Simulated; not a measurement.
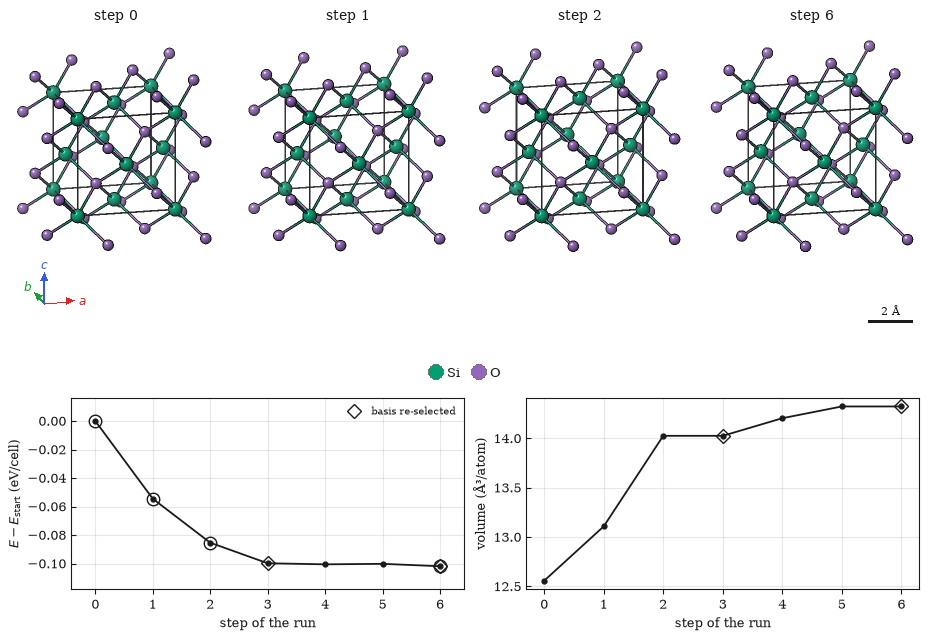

Frames of a relaxation of crystalline SiO (a generated structure, set up in F-43m) (coarse preliminary run), marked on the history of the run. The picture is a ball-and-stick view of the conventional cell (4 times the calculation's cell), seen slightly off an axis. Lengths and directions refer to the drawn axes.

Method: DFT PBE, scalar-relativistic, plane waves, PAW. (plane-wave cutoff 420 eV; k-point mesh 6 × 6 × 6; occupations gaussian; smearing width 0.1 eV; no spin polarisation; cell and atoms relaxed; force threshold 0.04 eV/Å; at most 70 steps)

Describe the path.

The atoms keep their places relative to the cell (all moves are under 0.005 Å). The drawn cell changes as follows: a = b = c 4.649 → 4.857 Å (+4.5 %); the volume changes by +14.1 %. Near-neighbour distances that change, for instance: O–Si 2.013 → 2.103 Å. The space group stays F-43m (No. 216). The energy falls by 0.102 eV per cell of the calculation in 4 accepted moves (6 points after the start). All forces vanish by symmetry, so only the cell relaxes. Pressure: 10.49 GPa at the start and 0.01 GPa at the end. At 2 points the geometry stayed and the basis and grid were re-selected for the new cell (energy shift of 14.4 meV per cell of the calculation at most each time). Energy changes below include the shifts from bases selected anew. From step 0 to 1: volume +4.4 %, energy −54.5 meV per cell of the calculation. From step 1 to 2: volume +7.0 %, energy −30.8 meV per cell of the calculation. From step 2 to 6: volume +2.1 %, energy −16.5 meV per cell of the calculation.

Timing: the PBE cell relaxation behind this (2 atoms in its input) took 7.3 s on one thread of Intel Xeon Platinum 8259CL (Skylake/Cascade Lake), with a peak memory of 0.34 GiB. The command was `dft run input.yaml --threads 1 --pin off --max-ram 2048MiB --backend cpu --events-out ev --progress --plain --runs-dir out`. The host was shared, so the time is rough. The program was a development build.
